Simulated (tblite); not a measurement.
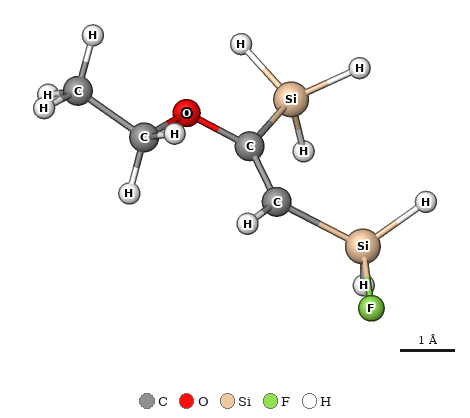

Figure 1. The structure as given in the input (ball-and-stick view, seen at a tilt). Bond lengths as drawn: C–C 1.34 to 1.52 Å, C–H 1.08 to 1.10 Å, C–O 1.36 to 1.41 Å, C–Si 1.86 to 1.90 Å, F–Si 1.62 Å and H–Si 1.46 to 1.47 Å.

**Frequency calculation of C$_{4}$H$_{11}$FOSi$_{2}$**

The run: frequency calculation of C$_{4}$H$_{11}$FOSi$_{2}$. Method and program: GFN2-xTB harmonic vibrations, gas phase (tblite 0.8.0).

### Input
```
{"job": {"kind": "ir", "xc": "GFN2-xTB", "basis": "xTB"}, "charge": 0, "multiplicity": 1}
C      3.250784    -0.129384    -0.175436
C      1.845880     0.450292    -0.202464
O      0.940379    -0.582569     0.136069
C     -0.395242    -0.320210     0.182652
Si    -1.282044    -1.923914     0.669024
C     -0.965579     0.863077    -0.069577
Si    -2.793034     1.203739    -0.000412
F     -2.944614     2.776263    -0.348103
H      3.330644    -0.944564    -0.889768
H      3.971950     0.641793    -0.431142
H      3.475498    -0.514906     0.815568
H      1.756786     1.274332     0.519631
H      1.610259     0.837991    -1.203818
H     -0.260686    -2.961954     0.785232
H     -1.976556    -1.726137     1.944297
H     -2.267394    -2.265655    -0.360345
H     -0.342750     1.709571    -0.337343
H     -3.576615     0.541608    -1.037776
H     -3.387468     1.079879     1.325859
```

The first line tells a small driver script what to run in tblite; the rest is the geometry in Å.

Hardware: 1 CPU thread, shared host.

Command:
```bash
OMP_NUM_THREADS=1 python <driver script> task.json out
```

### The program's output
```
mode    cm-1     km/mol
  1     -39.6      0.14
  2      40.3      3.62
  3      63.0      0.24
  4      91.0      3.14
  5     122.7      1.39
  6     128.9      1.20
  7     174.0      0.36
  8     198.4      5.83
  9     214.0      0.59
 10     289.8      1.55
 11     335.5      2.87
 12     391.6      6.65
 13     456.0      3.05
 14     514.0    104.91
 15     558.9     80.79
 16     576.2      0.48
 17     579.3     70.92
 18     665.5     32.81
 19     723.8    361.41
 20     764.0     56.85
 21     767.8    293.95
 22     771.2     12.12
 23     779.5    169.60
 24     798.9    223.13
 25     802.8    531.31
 26     849.2      0.00
 27     905.2     49.38
 28     913.3     22.63
 29    1074.6     14.53
 30    1125.0     29.70
 31    1140.6     13.04
 32    1143.1    153.43
 33    1248.3      0.57
 34    1270.6     28.51
 35    1331.6     10.05
 36    1401.9      8.91
 37    1476.3      3.84
 38    1487.8      1.86
 39    1493.6      3.87
 40    1616.1    258.28
 41    2240.4    217.02
 42    2245.7    128.64
 43    2276.1    565.74
 44    2289.6    232.38
 45    2301.7    214.04
 46    2872.2     52.03
 47    2898.3     28.02
 48    3022.2     45.37
 49    3047.1     24.75
 50    3048.2     22.32
 51    3051.0     22.27
```

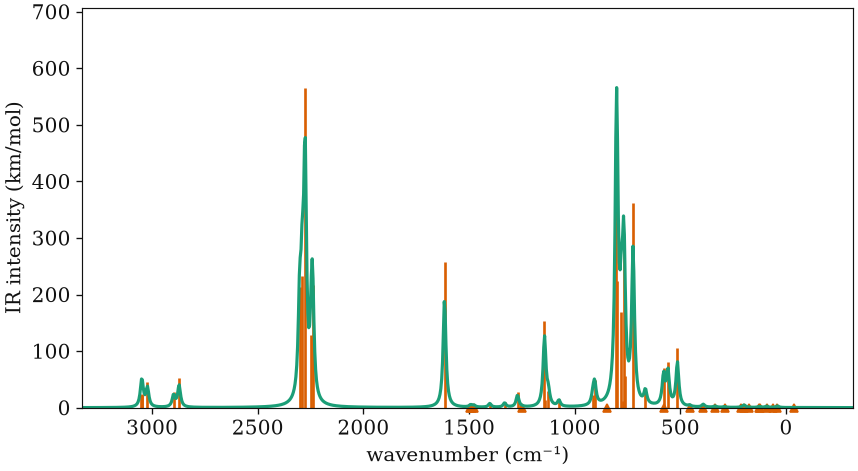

Figure 2. Harmonic infrared spectrum, unscaled: sticks (degenerate modes added up, dark ones marked on the axis) with a Lorentzian envelope of 16 cm⁻¹ full width, scaled to the tallest stick; imaginary modes are drawn at negative wavenumbers. 51 modes from 40i to 3051 cm⁻¹, 1 imaginary beyond 8i (40i cm⁻¹): not a clean minimum; so soft a mode can be a shallow saddle, an incomplete relaxation or noise of the force constants. The strongest line is at 2276 cm⁻¹ (566 km/mol).

### Key numbers

```tsv
quantity	value
outcome	converged
total energy	−720.2437 eV
zero-point energy	83.7400 kcal/mol
wall time	0.81 s
peak memory	0.18 GiB
```

Hardware: one thread of Arm Neoverse V1. The machine was shared with other jobs.
